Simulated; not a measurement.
# In₂S₂ monolayer: electron bands in an electric field

In₂S₂ monolayer; a = 3.870 Å in the plane. Computed with PBE (a plane-wave cutoff of 420 eV and 12 × 12 × 1 k-points). The field stands at right angles to the layer. Each panel has its zero at its own valence-band top.

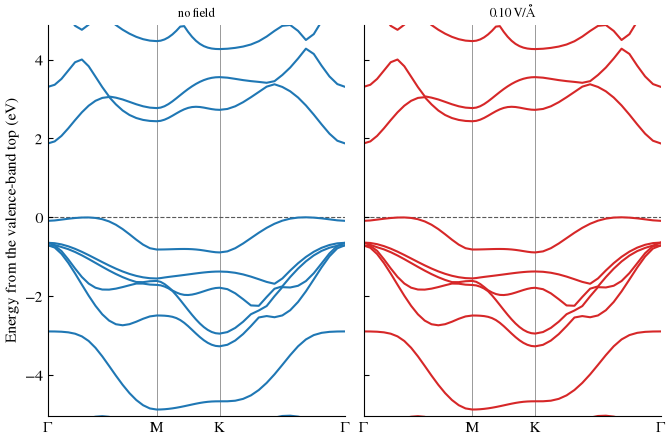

| field | gap on the path (eV) | smallest vertical gap (eV) | valence top | conduction bottom |
| --- | --- | --- | --- | --- |
| no field | 1.87 | 1.96 | between Γ and K (about 31 % of the way from Γ) | Γ |
| 0.10 V/Å | 1.87 | 1.96 | between Γ and K (about 31 % of the way from Γ) | Γ |

The gap on this path changes by less than 0.01 eV. Gaps from PBE tend to fall short of measured ones, often by a third or more. Spin–orbit coupling is left out.

Measured cost of the runs behind these results (PBE-D4, InS, 4 atoms, k-mesh 12×12×1, cutoff 420 eV), all on 2 threads of Arm Neoverse N1, shared host:

| run | wall time |
| --- | --- |
| SCF, bands and DOS | 62 s |
| SCF and bands | 41 s |
